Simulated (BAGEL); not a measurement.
# CH6BFSi (SMILES CB(F)[SiH3]): HF/def2-SVP (density fitting with qzvpp-jkfit)

What is the energy change on altering one bond length of CH6BFSi at HF/def2-SVP (density fitting with qzvpp-jkfit)? 

The results are computed with BAGEL 1.2.2.

1 further run of the same task is left out (set aside as unsound or not needed).

### 1 The molecule

CH6BFSi has 10 atoms, charge 0, and is taken as a singlet. SMILES: `CB(F)[SiH3]`. The coordinates come from a PBE0-D4/def2-TZVP relaxation.

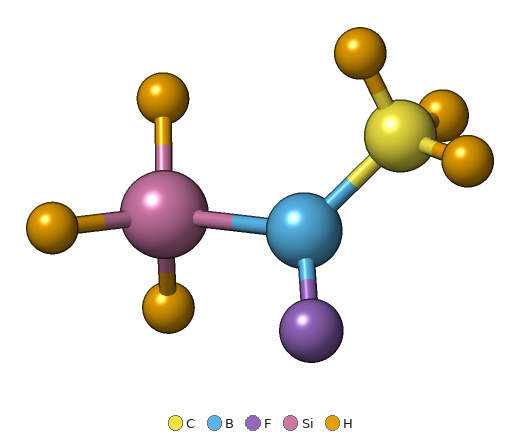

The structure, seen from a chosen angle (carbon yellow, boron blue, fluorine purple, silicon pink, hydrogen amber).

### 2 The energy at HF/def2-SVP (density fitting with qzvpp-jkfit)

File calc.json:

```json
{ "bagel" : [

{
  "title" : "molecule",
  "basis" : "svp",
  "df_basis" : "qzvpp-jkfit",
  "angstrom" : true,
  "geometry" : [
    { "atom" : "C", "xyz" : [   -0.194700,    1.062600,   -1.173800 ] },
    { "atom" : "B", "xyz" : [    0.436400,   -0.202200,   -0.521600 ] },
    { "atom" : "F", "xyz" : [    1.334700,   -0.902100,   -1.212300 ] },
    { "atom" : "Si", "xyz" : [   -0.009900,   -0.900200,    1.348500 ] },
    { "atom" : "H", "xyz" : [   -0.019200,    1.937900,   -0.537600 ] },
    { "atom" : "H", "xyz" : [    0.178600,    1.270800,   -2.178600 ] },
    { "atom" : "H", "xyz" : [   -1.285200,    0.955600,   -1.212600 ] },
    { "atom" : "H", "xyz" : [   -0.585400,   -2.272200,    1.261900 ] },
    { "atom" : "H", "xyz" : [   -0.994000,   -0.026800,    2.045400 ] },
    { "atom" : "H", "xyz" : [    1.222000,   -0.974700,    2.183600 ] }
  ]
},
{ "title" : "hf" },
{ "title" : "print", "file" : "orbitals.molden", "orbitals" : true }

]}
```

Launch:

```bash
$ BAGEL_NUM_THREADS=1 BAGEL calc.json > calc.out
```

The program printed:

```text
* using 1 threads per process

  ===============================================================
  ===============================================================

  *** Geometry ***

  { "atom" : "C", "xyz" : [     -0.367930,      2.008023,     -2.218161 ] },
  { "atom" : "B", "xyz" : [      0.824676,     -0.382103,     -0.985681 ] },
  { "atom" : "F", "xyz" : [      2.522217,     -1.704722,     -2.290915 ] },
  { "atom" : "Si", "xyz" : [     -0.018708,     -1.701131,      2.548296 ] },
  { "atom" : "H", "xyz" : [     -0.036283,      3.662100,     -1.015917 ] },
  { "atom" : "H", "xyz" : [      0.337505,      2.401464,     -4.116957 ] },
  { "atom" : "H", "xyz" : [     -2.428676,      1.805822,     -2.291482 ] },
  { "atom" : "H", "xyz" : [     -1.106246,     -4.293836,      2.384645 ] },
  { "atom" : "H", "xyz" : [     -1.878388,     -0.050645,      3.865246 ] },
  { "atom" : "H", "xyz" : [      2.309245,     -1.841916,      4.126406 ] },

  Number of auxiliary basis functions:      463

  Since a DF basis is specified, we compute 2- and 3-index integrals:
    o Being stored without compression. Storage requirement is 0.030 GB

  Number of basis functions:       90
  Number of electrons      :       40

    * METHOD: MOLECULE                             0.36

  *** RHF ***

  === Nuclear Repulsion ===
   144.5030856416

      * DIIS with orbital gradients will be used.

  === RHF iteration (svp) ===
      0       -454.05563775          0.01645977           0.09
      1       -454.20111121          0.00888318           0.08
      2       -454.24352068          0.00172566           0.08
      3       -454.24577239          0.00060600           0.09
      4       -454.24599791          0.00007701           0.09
      5       -454.24600505          0.00001465           0.09
      6       -454.24600531          0.00000451           0.09
      7       -454.24600533          0.00000096           0.08
      8       -454.24600533          0.00000035           0.09
      9       -454.24600533          0.00000011           0.09
     10       -454.24600533          0.00000003           0.09
     11       -454.24600533          0.00000001           0.09
    * SCF iteration converged.

    * Permanent dipole moment:
           (    0.304055,    -0.462091,     0.092881) a.u.

    * METHOD: HF                                   1.29

    * METHOD: PRINT                                0.03

  ===============================================================
```

It took 1.9 s on 1 thread of Arm Neoverse N1, shared host; peak memory 0.12 GiB.

### 3 The distorted shape

File hf.json:

```json
{ "bagel" : [

{
  "title" : "molecule",
  "basis" : "svp",
  "df_basis" : "qzvpp-jkfit",
  "angstrom" : true,
  "geometry" : [
    { "atom" : "C", "xyz" : [      -0.250686,       1.031375,      -1.023104 ] },
    { "atom" : "B", "xyz" : [       0.380414,      -0.233425,      -0.370904 ] },
    { "atom" : "F", "xyz" : [       1.278714,      -0.933325,      -1.061604 ] },
    { "atom" : "Si", "xyz" : [      -0.065886,      -0.931425,       1.499196 ] },
    { "atom" : "H", "xyz" : [      -0.075186,       1.906675,      -0.386904 ] },
    { "atom" : "H", "xyz" : [       0.178600,       1.270800,      -2.178600 ] },
    { "atom" : "H", "xyz" : [      -1.341186,       0.924375,      -1.061904 ] },
    { "atom" : "H", "xyz" : [      -0.641386,      -2.303425,       1.412596 ] },
    { "atom" : "H", "xyz" : [      -1.049986,      -0.058025,       2.196096 ] },
    { "atom" : "H", "xyz" : [       1.166014,      -1.005925,       2.334296 ] }
  ]
},

{ "title" : "hf" },

{ "title" : "print", "file" : "orbitals.molden", "orbitals" : true }

]}
```

Launch:

```bash
$ BAGEL_NUM_THREADS=1 BAGEL hf.json > hf.out
```

The program printed:

```text
* using 1 threads per process

  ===============================================================
  ===============================================================

  *** Geometry ***

  { "atom" : "C", "xyz" : [     -0.473728,      1.949016,     -1.933386 ] },
  { "atom" : "B", "xyz" : [      0.718878,     -0.441109,     -0.700907 ] },
  { "atom" : "F", "xyz" : [      2.416419,     -1.763729,     -2.006141 ] },
  { "atom" : "Si", "xyz" : [     -0.124506,     -1.760138,      2.833070 ] },
  { "atom" : "H", "xyz" : [     -0.142081,      3.603094,     -0.731143 ] },
  { "atom" : "H", "xyz" : [      0.337505,      2.401464,     -4.116957 ] },
  { "atom" : "H", "xyz" : [     -2.534474,      1.746816,     -2.006708 ] },
  { "atom" : "H", "xyz" : [     -1.212044,     -4.352842,      2.669420 ] },
  { "atom" : "H", "xyz" : [     -1.984186,     -0.109651,      4.150020 ] },
  { "atom" : "H", "xyz" : [      2.203447,     -1.900923,      4.411180 ] },

  Number of auxiliary basis functions:      463

  Since a DF basis is specified, we compute 2- and 3-index integrals:
    o Being stored without compression. Storage requirement is 0.030 GB

  Number of basis functions:       90
  Number of electrons      :       40

    * METHOD: MOLECULE                             0.35

  *** RHF ***

  === Nuclear Repulsion ===
   143.9060692587

      * DIIS with orbital gradients will be used.

  === RHF iteration (svp) ===
      0       -454.04417711          0.01614463           0.09
      1       -454.18736372          0.00886277           0.09
      2       -454.23005061          0.00169855           0.09
      3       -454.23230846          0.00059349           0.09
      4       -454.23252612          0.00008053           0.09
      5       -454.23253384          0.00001612           0.09
      6       -454.23253416          0.00000506           0.09
      7       -454.23253419          0.00000101           0.09
      8       -454.23253419          0.00000034           0.09
      9       -454.23253419          0.00000012           0.09
     10       -454.23253419          0.00000003           0.09
     11       -454.23253419          0.00000001           0.09
    * SCF iteration converged.

    * Permanent dipole moment:
           (    0.316086,    -0.437375,     0.034259) a.u.

    * METHOD: HF                                   1.29

    * METHOD: PRINT                                0.03

  ===============================================================
```

Run time: 1.9 s. Hardware: 1 thread of Arm Neoverse N1, shared host; peak memory 0.12 GiB.

### 4 Outcome

At HF/def2-SVP (density fitting with qzvpp-jkfit):

| quantity | value |
| --- | --- |
| first shape: total energy | -454.24601 Eh |
| first shape: dipole moment | 1.43 D |
| first shape: HOMO energy | -11.13 eV |
| first shape: LUMO energy | 2.54 eV |
| first shape: HOMO–LUMO gap | 13.66 eV |
| distorted shape: total energy | -454.23253 Eh |
| distorted shape: dipole moment | 1.37 D |
| distorted shape: HOMO energy | -11.12 eV |
| distorted shape: LUMO energy | 2.51 eV |
| distorted shape: HOMO–LUMO gap | 13.62 eV |
| energy change with the C1–H6 bond stretched from 1.092 to 1.256 Å | 0.367 eV |

With the C1–H6 bond stretched from 1.092 to 1.256 Å the energy rises by 0.37 eV (35.4 kJ/mol). The first shape isn't relaxed at this level, so the change isn't measured from a minimum.
